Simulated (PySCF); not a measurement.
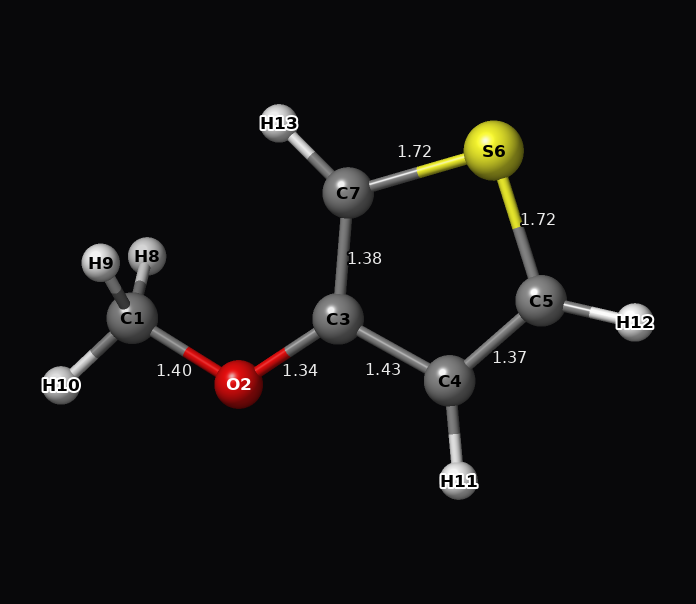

Bond lengths are marked in Å; every bond is drawn as one stick. The computed structure is the end point of a PBE0-D3(BJ)/def2-SVP optimisation. No frequency run is at hand to confirm it as a minimum.

Which of the marked bonds are single, double, triple or aromatic?

Answer. C1–O2 single; O2–C3 single; C3–C4 aromatic; C3–C7 aromatic; C4–C5 aromatic; C5–S6 aromatic; S6–C7 aromatic.

Write the SMILES.

Answer. COc1ccsc1

Timing: the PBE0-D3(BJ)/def2-SVP geometry optimisation behind this (13 atoms in its input) took 52 s of wall time on one thread of Arm Neoverse V1, with a peak memory of 0.51 GiB. The host was shared with other jobs.
